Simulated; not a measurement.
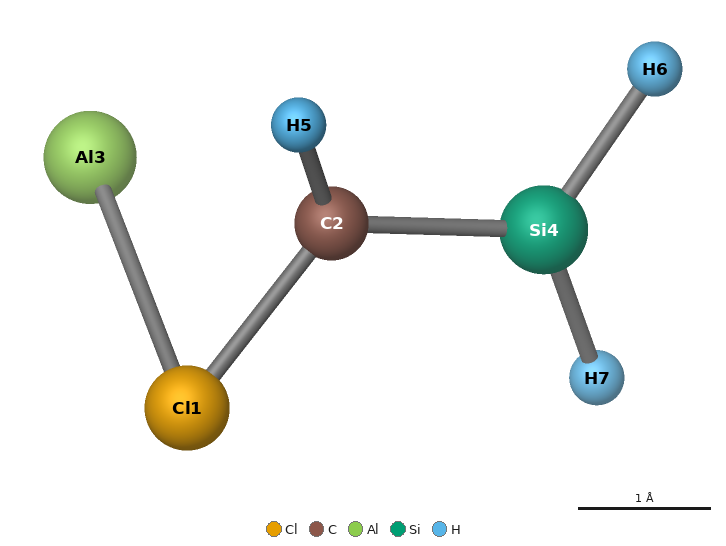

The view is orthographic, and the bar gives the scale. State: charge +1, singlet. The geometry was computed by an optimisation with PBE-D4/def2-SVP. No frequency run is at hand to confirm it as a minimum.

Give an XYZ file in the frame of the picture: x to the right, y up, z towards the viewer, origin at the mean of the atomic positions.

```xyz
7
CH3AlClSi
Cl  -1.51  -1.37   0.57
C   -0.41   0.03   0.53
Al  -2.25   0.53  -1.10
Si   1.20  -0.02  -0.18
H   -0.66   0.78   1.31
H    2.04   1.20  -0.05
H    1.60  -1.14  -1.07
```

Timing: the calculation behind this (7 atoms in its input) took 19 s on 2 threads of Arm Neoverse V2. The host was shared, so the time is rough. The program was a development build.
